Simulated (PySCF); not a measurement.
**C₄H₁₁NOSi₃: density, localisation and related maps**

```xyz
20

C    -2.1408    0.4359   -0.4816
C    -1.0106   -0.2620    0.2625
C    -0.8138    0.2962    1.5583
N    -0.6450    0.7731    2.5863
C    -1.1361   -1.7238    0.3182
O    -0.3287   -2.4696    0.8277
Si    0.7813   -0.0610   -0.6063
Si    1.0319    2.2371   -0.8806
Si    2.1565   -1.4568    0.6696
H    -3.1022    0.2491   -0.0017
H    -2.1889    0.0746   -1.5072
H    -1.9765    1.5116   -0.5018
H    -2.0175   -2.1333   -0.2099
H     0.4324   -0.6475   -1.9267
H     0.7027    2.9866    0.3326
H     2.4275    2.4997   -1.2320
H     0.2162    2.8118   -1.9585
H     1.9020   -1.3232    2.0986
H     2.1868   -2.8480    0.2308
H     3.5176   -0.9397    0.4187
```

Geometry: GFN2-xTB.

Level of theory: PBE0/pcSseg-1, SCF density, gas phase, non-relativistic in PySCF.

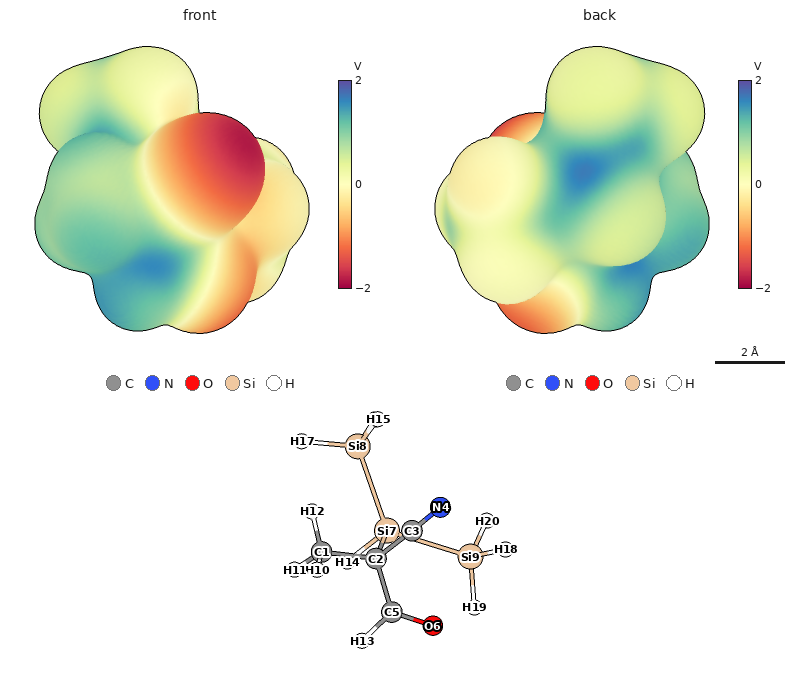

Figure 1. The molecular electrostatic potential painted on the density surface at 0.002 e/bohr³, seen from the front and from behind; the colour scale runs from red (negative) to blue (positive). The bare structure is drawn below in the same view.

Q: Which sites attract a positive test charge, and which a negative one?

A: A positive charge is drawn to the negative regions and a negative charge to the positive ones. The most negative region (about −1.8 V, or −42 kcal/mol for a unit charge) lies over N4, the most positive (about +1.6 V, or +37 kcal/mol for a unit charge) over C5 and Si7. N4 is a likely acceptor of a hydrogen bond.

Q: How polar is the molecule by this calculation?

A: Its dipole moment is 4.46 D.

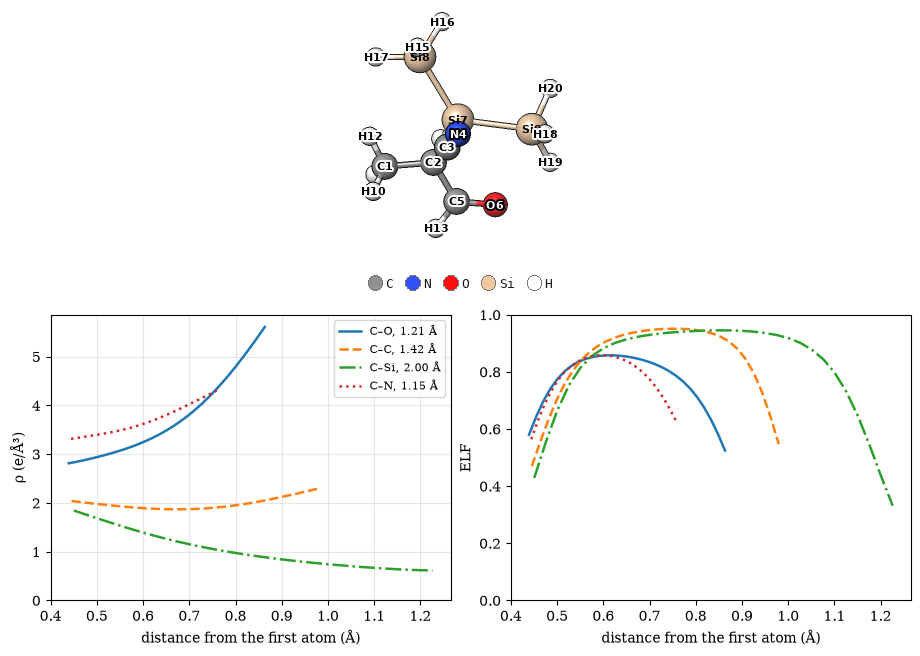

Figure 2. Total electron density and ELF along straight lines between neighbouring atoms. The curves leave out the atomic cores. The structure is drawn too.

Q: What can be read from the curves?

A: C–O (1.21 Å): ρ is about 3.3 e/Å³ halfway; the ELF peaks at about 0.85 between the atoms; a short, multiple covalent bond.
C–C (1.42 Å): the density is about 1.9 e/Å³ at the midpoint; the ELF peaks at about 0.95 between the atoms (localised, covalent bonding).
C–Si (2.00 Å): ρ is about 0.74 e/Å³ halfway; the ELF peaks at about 0.95 between the atoms, as expected for a shared electron pair.
C–N (1.15 Å): ρ at the midpoint is about 3.5 e/Å³; the ELF peaks at about 0.85 between the atoms: a multiple bond.

Run time: the PBE0/pcSseg-1 NMR shielding run behind this (20 atoms in its input) needed 1.7 min (wall time) on one thread of Intel Xeon at 2.7 GHz, with a peak memory of 1 GiB. The host was shared, so the time is rough.
